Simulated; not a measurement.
# Sc/GaN/Zr: the effect of an inserted layer, part 6 of 6

Aim: how does a layer inserted at one face change the conductance of Sc/GaN/Zr? The lower electrode is Sc hcp(0001), the upper one Zr hcp(0001); the barrier is GaN zinc blende(111) (whole bilayers). In the first transport cell, after relaxation, the nearest pair of electrode and barrier is Sc–N at 2.04 Å, along the normal, at the lower face and Zr–Ga at 3.14 Å, at a slant, at the upper one. Added layers are forced onto the same net, whatever their own spacing. All share a net of side 3.32 Å, which strains the lower electrode by +0.0 %, the upper one by +2.8 % and the barrier by +3.2 %, against typed lattice constants near PBE's. The first steps treat the bulk electrodes alone.

PBE DFT, plane waves, PAW files (the session's first sound run).

So far, transmission at the Fermi level (a spin, zone mean): step 5 (the open system: T(E), inserted clean, atomic planes in the barrier 6) 0.00104; step 6 (conductance on a fine mesh, inserted clean, atomic planes in the barrier 6) 7.5e-4; step 8 (the open system: T(E), inserted 1 monolayer of Ti at the left face, gap between …) 0.00112; step 9 (conductance on a fine mesh, inserted 1 monolayer of Ti at the left face, gap …) 9.0e-4. Also channels of the lower lead: step 5 1.42; step 6 1.43.

### Step 10. Relaxation, 15 atoms, inserted 1 monolayer of Hf at the left face

This step: PBE DFT, plane waves, PAW files.

System of this step: Sc/1 monolayer of Hf/GaN/Zr. The cell holds 15 atoms: 4 Sc, 1 Hf, 3 N, 3 Ga and 4 Zr. Its edges and angles: a = 3.320 Å, b = 3.320 Å, c = 44.895 Å, α = 90.0°, β = 90.0°, γ = 120.0°. Vacuum lies along c.

The new interface needs a relaxation of its own, since bond lengths at the faces set the dipole and the overlap. A short slab in vacuum serves: only the barrier and the layers next to it are taken over, and later cells can add or drop layers in the barrier's middle. The dipole correction removes the field that unlike faces would set up across the vacuum.

File input.yaml:

```yaml
crystal:
  lattice:
    - [3.32, 0.0, 0.0]
    - [-1.66, 2.8752043406, 0.0]
    - [0.0, 0.0, 44.8945224585]
  atoms:
    - { symbol: Sc, position: [0.0, 0.0, 0.1781954582] }
    - { symbol: Sc, position: [0.33333333, 0.66666667, 0.2356634935] }
    - { symbol: Sc, position: [0.0, 0.0, 0.2931315287] }
    - { symbol: Sc, position: [0.33333333, 0.66666667, 0.350599564] }
    - { symbol: Hf, position: [0.66666667, 0.33333333, 0.4158293049] }
    - { symbol: "N", position: [0.66666667, 0.33333333, 0.47173813] }
    - { symbol: Ga, position: [0.0, 0.0, 0.4860397983] }
    - { symbol: "N", position: [0.0, 0.0, 0.5289448032] }
    - { symbol: Ga, position: [0.33333333, 0.66666667, 0.5432464715] }
    - { symbol: "N", position: [0.33333333, 0.66666667, 0.5861514765] }
    - { symbol: Ga, position: [0.66666667, 0.33333333, 0.6004531448] }
    - { symbol: Zr, position: [0.0, 0.0, 0.652435517] }
    - { symbol: Zr, position: [0.66666667, 0.33333333, 0.7088918586] }
    - { symbol: Zr, position: [0.0, 0.0, 0.7653482002] }
    - { symbol: Zr, position: [0.66666667, 0.33333333, 0.8218045418] }
kpoints:
  mp_grid: { grid: [8, 8, 1] }
scf:
  occupations: { method: fermi_dirac, width: 0.1 }
  max_iter: 150
hamiltonian:
  xc: pbe
efield:
  axis: 3
  dipole_correction: true
relax:
  f_tol: 0.04
  max_steps: 60
output:
  forces: true
```

Run with:

```sh
> dft run input.yaml --threads 4 --pin off --max-ram 12288MiB --backend cpu --events-out ev --progress --plain --runs-dir out
```

Numbers of over 12 decimals in the logs are rounded to 6 here.

The log of the run:

```text
[...]
Crystal: 15 atoms, lattice volume = 428.549 Å³
Basis set: ecut = 420 eV, 8491 PW (Γ), exchange–correlation on 48×48×640 points (8 copies of the dense FFT grid, shifted against one another)
Bands: 104, of which v1, the nominal top of the filled ones, is band 86 counted from 1 (85 counted from 0)
Symmetry: 6 space group operations
[...]
- { symbol: Ga, position: [0.333333, 0.666667, 0.537312] }
    - { symbol: N, position: [0.333333, 0.666667, 0.580490] }
    - { symbol: Ga, position: [0.666667, 0.333333, 0.597149] }
[...]
- { symbol: Zr, position: [0.666667, 0.333333, 0.707111] }
    - { symbol: Zr, position: [-1.615243773933623e-17, -3.207310957558176e-17, 0.765795] }
    - { symbol: Zr, position: [0.666667, 0.333333, 0.818785] }
[key lines of the parts left out:]
SCF converged after 7 iterations
Free energy (F): -53501.440381 eV
Fermi energy:    6.818798 eV
Dipole field:    D = -0.011185 V/Å  (p = -0.026490 e·Å, saw-weighted, corrected)
Work function:   Φ+ = 4.0803 eV   Φ− = 3.5783 eV
```

Wall time 75 s (4 threads of Arm Neoverse V2, shared host); peak memory 1.3 GiB; 4.9 min of CPU time.

Step by step:

```csv
step,energy less that of the first step (eV),largest force component (eV/Å)
1,0.0000,1.9002
2,-0.8070,0.9407
3,-0.9377,1.7801
4,-1.0776,0.2018
5,-1.0875,0.0937
6,-1.0885,0.0449
7,-1.0887,0.0228
```

Forces are held to the 6 operations that the run works with; a distortion that breaks them can't arise in this run.

The atoms that moved most (Å):

```csv
atom,dx,dy,dz,length
Sc4,0.000,0.000,0.475,0.475
Sc1,0.000,0.000,0.434,0.434
Sc3,0.000,0.000,0.366,0.366
Sc2,0.000,0.000,0.357,0.357
N6,0.000,0.000,-0.309,0.309
Ga7,0.000,0.000,-0.303,0.303
N8,0.000,0.000,-0.295,0.295
Ga9,0.000,0.000,-0.266,0.266
```

The largest force component on a free atom ends at 0.023 eV/Å. At one or more of this run's solves the program warned of density in the dipole ramp over its bound, where dipole, forces and levels can be off.

### Step 11. Transmission over a wide range of energy, inserted 1 monolayer of Hf at the left face, gap between the electrodes 13.07 Å

This step: PBE DFT, plane waves, PAW files; ballistic transmission by layer matching between semi-infinite leads.

System of this step: Sc/1 monolayer of Hf/GaN/Zr. The cell holds 29 atoms: 11 Sc, 1 Hf, 3 N, 3 Ga and 11 Zr. Cell: a = 3.320 Å, b = 3.320 Å, c = 78.354 Å, α = 90.0°, β = 90.0°, γ = 120.0°. Regions: left electrode, 11 atoms (11 Sc); barrier, 7 atoms (1 Hf, 3 N and 3 Ga); right electrode, 11 atoms (11 Zr). Vacuum lies along c.

A wide window again for the changed junction, to set beside the clean one.

File input.yaml:

```yaml
crystal:
  lattice:
    - [3.32, 0.0, 0.0]
    - [-1.66, 2.8752043406, 0.0]
    - [0.0, 0.0, 78.3539812534]
  atoms:
    - { symbol: Sc, position: [0.33333333, 0.66666667, 0.0893381534] }
    - { symbol: Sc, position: [0.0, 0.0, 0.12241272] }
    - { symbol: Sc, position: [0.33333333, 0.66666667, 0.1554872865] }
    - { symbol: Sc, position: [0.0, 0.0, 0.188561853] }
    - { symbol: Sc, position: [0.33333333, 0.66666667, 0.2216364195] }
    - { symbol: Sc, position: [0.0, 0.0, 0.254710986] }
    - { symbol: Sc, position: [0.33333333, 0.66666667, 0.2877855525] }
    - { symbol: Sc, position: [0.0, 0.0, 0.320860119] }
    - { symbol: Sc, position: [0.33333333, 0.66666667, 0.3539346855] }
    - { symbol: Sc, position: [0.0, 0.0, 0.387009252] }
    - { symbol: Sc, position: [0.33333333, 0.66666667, 0.4213184139] }
    - { symbol: Hf, position: [0.66666667, 0.33333333, 0.4544648129] }
    - { symbol: "N", position: [0.66666667, 0.33333333, 0.4807230586] }
    - { symbol: Ga, position: [0.0, 0.0, 0.4889912138] }
    - { symbol: "N", position: [0.0, 0.0, 0.5136809081] }
    - { symbol: Ga, position: [0.33333333, 0.66666667, 0.5222421271] }
    - { symbol: "N", position: [0.33333333, 0.66666667, 0.5469818061] }
    - { symbol: Ga, position: [0.66666667, 0.33333333, 0.5565267977] }
    - { symbol: Zr, position: [0.0, 0.0, 0.5881681838] }
    - { symbol: Zr, position: [0.66666667, 0.33333333, 0.619531465] }
    - { symbol: Zr, position: [0.0, 0.0, 0.6518792852] }
    - { symbol: Zr, position: [0.66666667, 0.33333333, 0.6842271054] }
    - { symbol: Zr, position: [0.0, 0.0, 0.7165749255] }
    - { symbol: Zr, position: [0.66666667, 0.33333333, 0.7489227457] }
    - { symbol: Zr, position: [0.0, 0.0, 0.7812705659] }
    - { symbol: Zr, position: [0.66666667, 0.33333333, 0.813618386] }
    - { symbol: Zr, position: [0.0, 0.0, 0.8459662062] }
    - { symbol: Zr, position: [0.66666667, 0.33333333, 0.8783140264] }
    - { symbol: Zr, position: [0.0, 0.0, 0.9106618466] }
kpoints:
  mp_grid: { grid: [12, 12, 1] }
scf:
  occupations: { method: fermi_dirac, width: 0.1 }
  max_iter: 150
hamiltonian:
  xc: pbe
output:
  transmission:
    kmesh: [12, 12]
    e_range: [-3, 3]
    de: 0.1
    leads: [[4, 6], [23, 25]]
  dos: { projected: true, e_range: [-6, 5], de: 0.05 }
  write_potential: true
  write_density: true
  volumetric_format: npy
```

The log of the run:

```text
[...]
Crystal: 29 atoms, lattice volume = 747.942 Å³
Basis set: ecut = 420 eV, 14877 PW (Γ)
Bands: 200, of which v1, the nominal top of the filled ones, is band 167 counted from 1 (166 counted from 0)
Symmetry: 6 space group operations
[...]
k-points: 19 of 144 (time reversal used)
[...]
--- Transmission ---
  basis      : 85 plane waves across, 75 finite elements along
  points     : 19, standing for a mesh of 12 x 12
[...]
channels       : 1.416667e0 a spin
[...]
slowest decay  : 0.0876 /Å at (0.3333, 0.3333)
[...]
channels       : 7.777778e-1 a spin
[...]
slowest decay  : 0.0810 /Å at (0.2500, 0.1667)
  junction   : crystal 0 to crystal 1, 19.36 to 55.58 Å
    transmission   : 1.285553e-3 a spin
[...]
[key lines of the parts left out:]
SCF converged after 12 iterations
Free energy (F): -97739.127106 eV
Fermi energy:    9.181192 eV
```

Wall time 6 min (4 threads); peak memory 4.9 GiB.

At the Fermi level the transmission is 0.0013, as a zone mean for one spin on this coarse mesh. In the worse lead the potential repeats within 49 meV, which the program flags as too much for a lead, so G carries that doubt.

### Step 12. Conductance, inserted 1 monolayer of Hf at the left face, gap between the electrodes 13.07 Å

The conductance of the changed junction, on the mesh and energies of the first conductance run.

input.yaml, as its differences from that of step 11:

```diff
@@ -44,9 +44,5 @@
   transmission:
-    kmesh: [12, 12]
-    e_range: [-3, 3]
-    de: 0.1
+    kmesh: [30, 30]
+    e_range: [-0.26, 0.27]
+    de: 0.0375
     leads: [[4, 6], [23, 25]]
-  dos: { projected: true, e_range: [-6, 5], de: 0.05 }
-  write_potential: true
-  write_density: true
-  volumetric_format: npy
```

The log of the run:

```text
[...]
Crystal: 29 atoms, lattice volume = 747.942 Å³
Basis set: ecut = 420 eV, 14877 PW (Γ)
Bands: 200, of which v1, the nominal top of the filled ones, is band 167 counted from 1 (166 counted from 0)
Symmetry: 6 space group operations
[...]
k-points: 19 of 144 (time reversal used)
[...]
channels       : 1.433333e0 a spin
[...]
slowest decay  : 0.0292 /Å at (0.3333, 0.3000)
[...]
filled         : 44.3 meV under the level at which it is neutral
    channels       : 6.444444e-1 a spin
[...]
slowest decay  : 0.0136 /Å at (0.1333, 0.0667)
  junction   : crystal 0 to crystal 1, 19.36 to 55.58 Å
    transmission   : 1.055053e-3 a spin
[...]
resistance     : 9.1509e-1 Ω µm² beyond half of each lead's own
[key lines of the parts left out:]
SCF converged after 12 iterations
Free energy (F): -97739.127106 eV
Fermi energy:    9.181192 eV
```

It took 9.8 min on 4 threads; peak memory 4.1 GiB; 29 min of CPU time.

One spin. The transmission, zone mean by energy, zero at the Fermi level:

```csv
energy (eV),"transmission, zone mean"
-0.260,2.0e-4
-0.223,3.5e-4
-0.185,7.3e-4
-0.147,6.5e-4
-0.110,9.1e-4
-0.072,9.3e-4
-0.035,0.00109
0.003,0.00106
0.040,0.00181
0.077,0.00217
0.115,0.00333
0.152,0.00258
0.190,0.00174
0.228,0.00198
0.265,0.00175
```

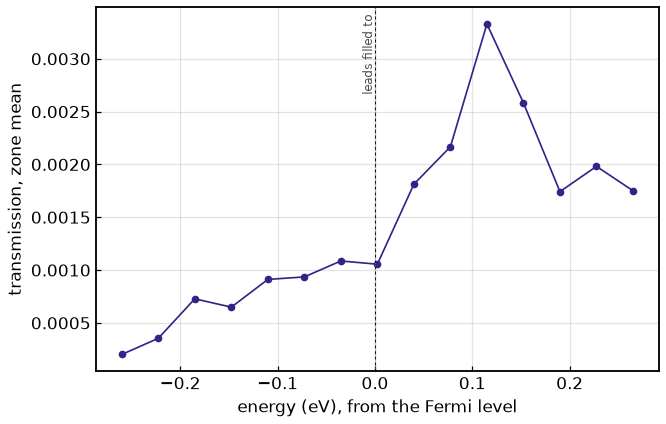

Transmission, zone mean, plotted against energy.

G = 1.1e12 S/m² (1/G = 0.916 Ω µm²), 1.7 times the clean junction, a change inside the error estimates. The largest error estimate is 73 %, from the leads' potential steps. In the worse lead the potential repeats within 49 meV, which the program flags as too much for a lead, so G carries that doubt.

### Step 13. The runs side by side

This step: Conductance with and without an inserted layer.

No new run: the results side by side.

Ladder, by row:

```csv
level,run,G (S/m²),resistance beyond half of each lead's own (Ω µm²),core seconds
clean,converged,6.31e11,1.583,1436
1 monolayer of Ti at the left face,converged,7.72e11,1.294,1633
1 monolayer of Hf at the left face,converged,1.09e12,0.9151,1757
```

### Step 14. A repeat with changed settings

This step: PBE DFT, plane waves, PAW files; ballistic transmission by layer matching between semi-infinite leads; changed: output.transmission.leads = null, output.transmission.e_range = [-5, 2], output.transmission.de = 0.05.

System of this step: Sc/GaN/Zr. The cell holds 28 atoms: 11 Sc, 3 N, 3 Ga and 11 Zr. Its edges and angles: a = 3.320 Å, b = 3.320 Å, c = 75.622 Å, α = 90.0°, β = 90.0°, γ = 120.0°. Regions: left electrode, 11 atoms (11 Sc); barrier, 6 atoms (3 N and 3 Ga); right electrode, 11 atoms (11 Zr). Vacuum lies along c.

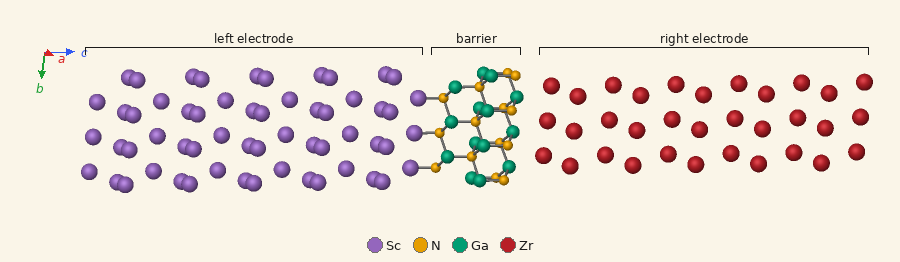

The cell of this step (scandium purple, nitrogen orange, gallium teal, zirconium red). 1×3×1 cells are drawn. Some periodic images of atoms are drawn too.

This run repeats an earlier one, its twin (the spectrum run, 6 atomic planes between the electrodes, clean), with three settings changed (output.transmission.e_range, output.transmission.de, output.transmission.leads; files written aside). It is meant to test what the energy window and step decide and whether the program finds a usable lead, or takes the one named. Where the input is shown as a difference, that is against the step before, not the twin.

File input.yaml:

```yaml
crystal:
  lattice:
    - [3.32, 0.0, 0.0]
    - [-1.66, 2.8752043406, 0.0]
    - [0.0, 0.0, 75.6221840028]
  atoms:
    - { symbol: Sc, position: [0.33333333, 0.66666667, 0.0925654303] }
    - { symbol: Sc, position: [0.0, 0.0, 0.1268347918] }
    - { symbol: Sc, position: [0.33333333, 0.66666667, 0.1611041534] }
    - { symbol: Sc, position: [0.0, 0.0, 0.1953735149] }
    - { symbol: Sc, position: [0.33333333, 0.66666667, 0.2296428764] }
    - { symbol: Sc, position: [0.0, 0.0, 0.263912238] }
    - { symbol: Sc, position: [0.33333333, 0.66666667, 0.2981815995] }
    - { symbol: Sc, position: [0.0, 0.0, 0.3324509611] }
    - { symbol: Sc, position: [0.33333333, 0.66666667, 0.3667203226] }
    - { symbol: Sc, position: [0.0, 0.0, 0.4009896841] }
    - { symbol: Sc, position: [0.33333333, 0.66666667, 0.4353206988] }
    - { symbol: "N", position: [0.33333333, 0.66666667, 0.4622612938] }
    - { symbol: Ga, position: [0.66666667, 0.33333333, 0.4706993168] }
    - { symbol: "N", position: [0.66666667, 0.33333333, 0.4965234323] }
    - { symbol: Ga, position: [0.0, 0.0, 0.5050156213] }
    - { symbol: "N", position: [0.0, 0.0, 0.5308835503] }
    - { symbol: Ga, position: [0.33333333, 0.66666667, 0.5405231748] }
    - { symbol: Zr, position: [0.66666667, 0.33333333, 0.573333198] }
    - { symbol: Zr, position: [0.33333333, 0.66666667, 0.6057873116] }
    - { symbol: Zr, position: [0.66666667, 0.33333333, 0.6393036736] }
    - { symbol: Zr, position: [0.33333333, 0.66666667, 0.6728200356] }
    - { symbol: Zr, position: [0.66666667, 0.33333333, 0.7063363976] }
    - { symbol: Zr, position: [0.33333333, 0.66666667, 0.7398527597] }
    - { symbol: Zr, position: [0.66666667, 0.33333333, 0.7733691217] }
    - { symbol: Zr, position: [0.33333333, 0.66666667, 0.8068854837] }
    - { symbol: Zr, position: [0.66666667, 0.33333333, 0.8404018457] }
    - { symbol: Zr, position: [0.33333333, 0.66666667, 0.8739182077] }
    - { symbol: Zr, position: [0.66666667, 0.33333333, 0.9074345697] }
kpoints:
  mp_grid: { grid: [12, 12, 1] }
scf:
  occupations: { method: fermi_dirac, width: 0.1 }
  max_iter: 150
hamiltonian:
  xc: pbe
output:
  transmission: { kmesh: [12, 12], e_range: [-5, 2], de: 0.05 }
  dos: { projected: true, e_range: [-6, 5], de: 0.05 }
  write_potential: true
  write_density: true
  volumetric_format: npy
```

The log of the run:

```text
[...]
Crystal: 28 atoms, lattice volume = 721.865 Å³
Basis set: ecut = 420 eV, 14317 PW (Γ)
Bands: 185, of which v1, the nominal top of the filled ones, is band 154 counted from 1 (153 counted from 0)
Symmetry: 6 space group operations
[...]
k-points: 19 of 144 (time reversal used)
[...]
SCF iter   1: F=—  HF=-82018.376550 eV  |F-HF|=—  |Δ(HF+E_count)|=         —  Δρ=9.70e-3  dr2=4.09e2  ethr=1.77e-3  ⟨swp⟩=9.1  Hψ=15790  notcnv=0
[...]
SCF iter  11: F=-82018.077734 eV  HF=-82018.077734 eV  |F-HF|=2.59e-8  |Δ(HF+E_count)|=   9.85e-9  Δρ=7.76e-7  dr2=3.19e-8  ethr=3.26e-11  ⟨swp⟩=17.2  Hψ=9381  notcnv=0
SCF 1 converged in 11 iterations: F = -82018.077734 eV  dr2 = 3.19e-8
[...]
transmission: 322 of 3211 steps passed
transmission: 643 of 3211 steps passed
[...]
transmission: 3211 of 3211 steps passed
[...]
SCF converged after 11 iterations
Free energy (F): -82018.077734 eV
[...]
Internal energy: -82016.931134 eV  (E = F + TS)
E sigma→0 (E₀):  -82017.504434 eV
Entropy (-TS):   -1.146600 eV (-40.950 meV/atom)
Fermi energy:    8.871216 eV
[...]
--- Band table (eV; the first three rows and the last of 19) ---
  k-point 0: bands = [... 150 lower, 9.4774, 9.4996, 9.4996, 9.5076, 9.5132, 9.5132, 9.6123, 9.6123, ... 27 higher]
  k-point 1: bands = [... 150 lower, 9.3375, 9.3713, 9.4430, 9.4994, 9.5319, 9.5362, 9.5787, 9.5890, ... 27 higher]
  k-point 2: bands = [... 150 lower, 9.0281, 9.0664, 9.1297, 9.2911, 9.3253, 9.4069, 9.4948, 9.5048, ... 27 higher]
  k-point 18: bands = [... 150 lower, 8.4381, 8.4677, 8.4710, 8.4736, 8.5952, 8.6379, 8.8291, 8.8529, ... 27 higher]
--- Transmission ---
  basis      : 85 plane waves across, 120 finite elements along
  points     : 19, standing for a mesh of 12 x 12
[...]
channels       : 1.416667e0 a spin
[...]
slowest decay  : 0.0876 /Å at (0.3333, 0.3333)
[...]
channels       : 7.777778e-1 a spin
[...]
slowest decay  : 0.0810 /Å at (0.2500, 0.1667)
  junction   : crystal 0 to crystal 1, 20.56 to 52.85 Å
    transmission   : 1.035761e-3 a spin
[...]
junction   : crystal 0 to crystal 0, 20.56 to 90.99 Å
    transmission   : 3.188495e-12 a spin
[...]
junction   : crystal 1 to crystal 0, 57.91 to 90.99 Å
    transmission   : 1.131039e-11 a spin
[...]
junction   : crystal 1 to crystal 1, 57.91 to 128.47 Å
    transmission   : 1.881312e-12 a spin
[...]
```

Wall time 9 min (4 threads); peak memory 4.3 GiB.

This number moved little. The transmission at the Fermi level, both spins, is 0.00207 against 0.00207 in the twin: no change within 1 %, at 1.7 times the CPU time.

Side by side:

```csv
quantity,this run,sound run,difference
"transmission at the Fermi level (a spin, zone mean)",0.0010358,0.0010358,-1.4e-10
```

### Step 15. What came out

```yaml
conductance_clean: 6.3e11 S/m²
conductance_1_monolayer_of_ti_at_the_left_face: 7.7e11 S/m²
conductance_1_monolayer_of_hf_at_the_left_face: 1.1e12 S/m²
```

**Reading.** With 1 monolayer of Ti at the left face the conductance is 1.2 times that of the clean junction, a change inside the error estimates. With 1 monolayer of Hf at the left face the conductance is 1.7 times that of the clean junction, a change inside the error estimates. The program's largest error estimate on these conductances is 73 %, from the leads' potential steps, in the run that gave 1.1e12 S/m². In 2 of these 3 runs a lead's potential steps by more than 25 meV, which the program flags as too much. No spin-orbit coupling, phonons, disorder or image charges enter; the interfaces are ordered, one cell wide and lattice-matched by strain. Semilocal gaps are too small, which can bring a band edge of the barrier nearer to the Fermi level than it is.

[Logs are printed without paths, hosts, clocks, repeated set-up lines and the standing remarks that a program may print on its own settings, such as how far it seeks lower states.]

[Hosts, paths, dates, database ids (printed as entryN), source tags and the programs' standing remarks are cut or masked in the printed files.]
